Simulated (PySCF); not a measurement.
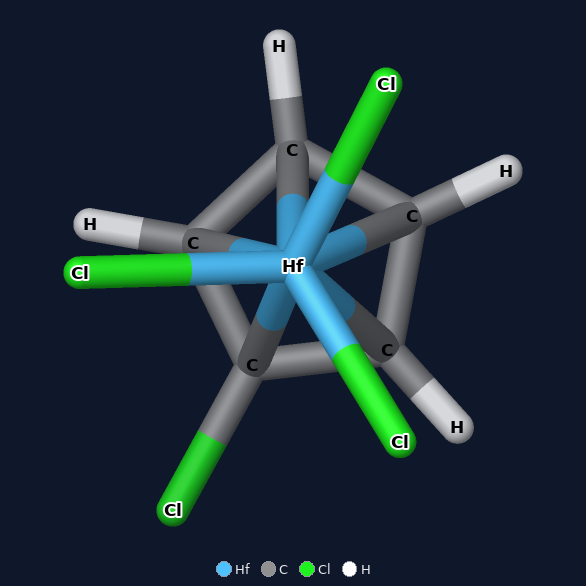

Charge 0, singlet. The computed structure is the end point of a PBE0-D3(BJ)/def2-SVP optimisation. No frequency run is at hand to confirm it as a minimum. Method: B3LYP/def2-SVPD, gas phase, core potentials on Hf (PySCF 2.14.0). Excitations: vertical, linear response.

Estimate the brightest of the 10 lowest singlets.

4.94 eV.

Estimate the mean static polarisability.

144.6 bohr³.

Give the HOMO–LUMO gap at this level.

5.43 eV.

Give the lowest vertical singlet excitation at this level.

4.49 eV.

Cost: the TDDFT B3LYP/def2-SVPD run behind this (14 atoms in its input) took 7.6 min (wall time) on one thread of Arm Neoverse V1, with a peak memory of 1.5 GiB. The host was shared, so the time is rough.
